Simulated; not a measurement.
# SnOs: structure types compared, part 3 of 3

Which of 2 starting structures gives the lowest energy for SnOs? Each is relaxed alike.

DFT PBE, scalar-relativistic, plane waves, PAW.

## (10) What came out

The summary covers parts 1 to 3. Changes of volume or cell count from the first structure of part 1.

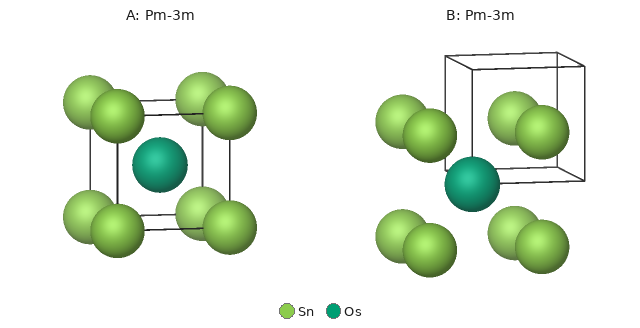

The relaxed structures, one cell each, at one scale.

Formation energies count from the elements, computed with the same settings in runs not shown here.

| candidate | start | space group at the end | atoms | volume (Å³/atom) | energy above the lowest (meV/atom) | gap on the mesh (eV) | formation energy (eV/atom) |
| --- | --- | --- | --- | --- | --- | --- | --- |
| A | caesium chloride type (Pm-3m, No. 221) | Pm-3m | 2 | 17.22 | 0.0 | 0.00 | +0.448 |
| B | CuAu (L1_0) type (P4/mmm, No. 123) | Pm-3m | 2 | 17.22 | 0.0 | 0.00 | +0.448 |

A and B end within 0.1 meV/atom of each other in the same space group, most likely the same structure. Other structures, not tried here, may lie lower. Candidate B ended in another space group than at the start: P4/mmm to Pm-3m. The lowest formation energy here, +0.45 eV/atom, is positive, so the elements lie lower than the structures tried; another structure of the compound can lie lower. Spin-orbit coupling is left out for Os.

Wall-clock times with 2 atoms in the input: PBE single point (2 runs), 1.2 to 1.6 s each; PBE cell relaxation (5 runs), 2.5 to 35 s each. They ran on one thread of Arm Neoverse V1. Launch command: `dft run input.yaml --threads 1 --pin off --max-ram 2560MiB --backend cpu --events-out ev --progress --plain --runs-dir out`. This isn't a like-for-like benchmark. The hosts were shared, so the times are rough. The program was a development build.
